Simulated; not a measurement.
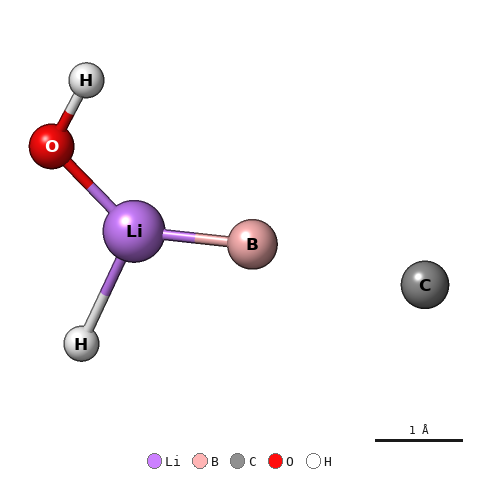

The structure as it stands in the input.

Input file:

```yaml
crystal:
  periodic: [false, false, false]
  atoms:
    - {symbol: Li, position_ang: [0.512902, -0.168967, 0.036714]}
    - {symbol: B, position_ang: [-0.502061, 0.817836, 0.127271]}
    - {symbol: C, position_ang: [-1.801776, 2.441126, 0.333183]}
    - {symbol: O, position_ang: [0.585278, -1.503650, -0.286265]}
    - {symbol: H, position_ang: [1.951621, 0.401334, 0.401332]}
    - {symbol: H, position_ang: [-0.298818, -1.810433, -0.498914]}
basis:
  gaussian: {orbitals: def2-SVP}
hamiltonian: {xc: pbe, dispersion: d4}
relax: {f_tol: 0.03, max_steps: 250}
```

Command:

```sh
dft run in.yaml --threads 2 --pin off --events-out ev --progress --plain --max-ram 4352MiB
```

Output (its end):

```
707 factors; their error is unknown
mean field -3987.12086578 eV, -146.5239892496 hartree, gradient 1.2e-5 eV, S^2 0.000000; 1 other end points of the search recorded, 0 dependent functions left out
the calculation of the forces begins
reference -3987.12094294 eV, -146.5239920853 hartree; 12, 12 occupied and 49, 49 virtual orbitals, 707 factors
Total energy: -3987.19902083 eV, -146.5268613948 hartree
Atom 0 at    -0.381027    -0.404147     1.389972 Å, force    -0.001128    -0.004304     0.003559 eV/Å
Atom 1 at     0.528322     1.203254     0.094195 Å, force     0.012289     0.004178     0.017720 eV/Å
Atom 2 at     0.266388    -0.029802    -0.379387 Å, force     0.001963     0.010035    -0.012624 eV/Å
Atom 3 at    -0.090136    -1.364571    -0.301616 Å, force    -0.005032    -0.006322     0.008314 eV/Å
Atom 4 at     0.887795     2.327824     0.294739 Å, force    -0.006340     0.000113    -0.010075 eV/Å
Atom 5 at    -0.764196    -1.555312    -0.984582 Å, force    -0.001752    -0.003701    -0.006895 eV/Å
Dipole moment:    -0.705715    -0.771551     0.705092 e Å
```

The calculation behind this (6 atoms in its input) took 81 s on 2 threads of Arm Neoverse N1. The host was shared, so the time is rough. The program was a development build.
